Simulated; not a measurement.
**ZnB4: a trial structure relaxed**

The task: take a trial cell of ZnB4 to zero force and stress.

Computed with an electronic-structure code (DFT PBE, scalar-relativistic, plane waves, PAW, unless a step's input says otherwise).

## Step 1: The system as given

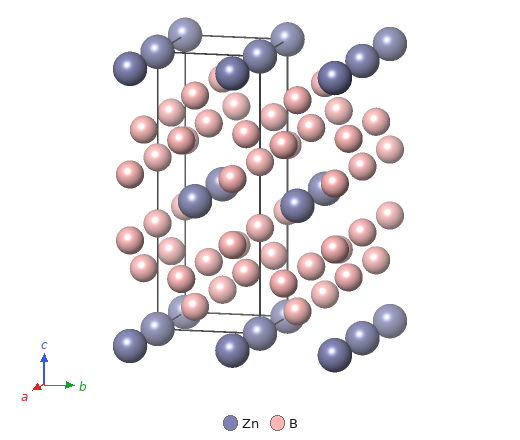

The starting structure, seen slightly off an axis (zinc blue, boron pink). 2×2×1 cells are drawn. Atoms on the faces are drawn again on the opposite ones. The cell drawn here is the conventional one.

Coordinates:

```
CELL_PARAMETERS angstrom
-1.65434 1.65434 4.38363
1.65434 -1.65434 4.38363
1.65434 1.65434 -4.38363
ATOMIC_POSITIONS crystal
Zn 0.00000 0.00000 0.00000
B 0.38100 0.38100 0.00000
B 0.61900 0.61900 0.00000
B 0.75000 0.25000 0.50000
B 0.25000 0.75000 0.50000
```

A structure generator made this guess: species swapped into a database cell of NaGa4 (I4/mmm, No. 139), with Zn on the Na sites and B on the Ga sites. The dimensions are guesses.

## Step 2: Probe: one point on a coarse mesh

Input file input.yaml:

```yaml
crystal:
  lattice:
    - [-1.65434208, 1.65434208, 4.38363412]
    - [1.65434208, -1.65434208, 4.38363412]
    - [1.65434208, 1.65434208, -4.38363412]
  atoms:
    - { symbol: Zn, position: [0.0, 0.0, 0.0] }
    - { symbol: B, position: [0.38100001, 0.38100001, 0.0] }
    - { symbol: B, position: [0.61899999, 0.61899999, 0.0] }
    - { symbol: B, position: [0.75, 0.25, 0.5] }
    - { symbol: B, position: [0.25, 0.75, 0.5] }
basis:
  ecutwfc: 420
kpoints:
  mp_grid: { grid: [8, 8, 8] }
hamiltonian:
  xc: pbe
scf:
  occupations: { method: gaussian, width: 0.1 }
  lower_state_search: "off"
output:
  forces: true
  stress: true
  eigenvalues: true
```

Run with:

```
> dft run input.yaml --threads 1 --pin off --max-ram 2560MiB --backend cpu --events-out ev --progress --plain --runs-dir out
```

Standard output, shortened:

```text
[...]
SCF converged after 7 iterations
Free energy (F): -3938.684081 eV
[...]
E sigma→0 (E₀):  -3938.679836 eV
Entropy (-TS):   -0.008489 eV (-1.698 meV/atom)
Fermi energy:    9.768422 eV
[...]
--- Forces (eV/Å), atoms counted from 1 ---
  atom   1  Zn     0.00000000    -0.00000000     0.00000000
  atom   2  B      0.00000000    -0.00000000    -0.38381937
  atom   3  B      0.00000000     0.00000000     0.38381937
  atom   4  B      0.00000000    -0.00000000     0.00000000
  atom   5  B      0.00000000    -0.00000000     0.00000000
[...]
--- Stress (GPa, compression-positive) ---
      -31.607869       0.000000       0.000000
        0.000000     -31.607869      -0.000000
        0.000000      -0.000000     -35.000973
  P = ⅓ Tr σ = -32.7389 GPa (-327.389 kbar)
--- Band table (eV; the first three rows and the last of 59) ---
  k-point 0: bands = ["-4.4052", "1.4937", "2.1462", "2.2346", "2.2408", "2.2408", "2.4862", "3.8783", "6.1432", "6.1432", "9.3510", "9.3510", "9.4482", "11.0004", "11.8720", "12.7724", "15.8816"]
[...]
```

Run time: 2.3 s. Hardware: 1 thread of Arm Neoverse V2, shared host; peak memory 0.33 GiB.

The probe gives pressure -32.7 GPa, largest force 0.38 eV/Å, gap on this mesh none (metal). A cheap, loose relaxation comes first.

[end of part 1 of 3]
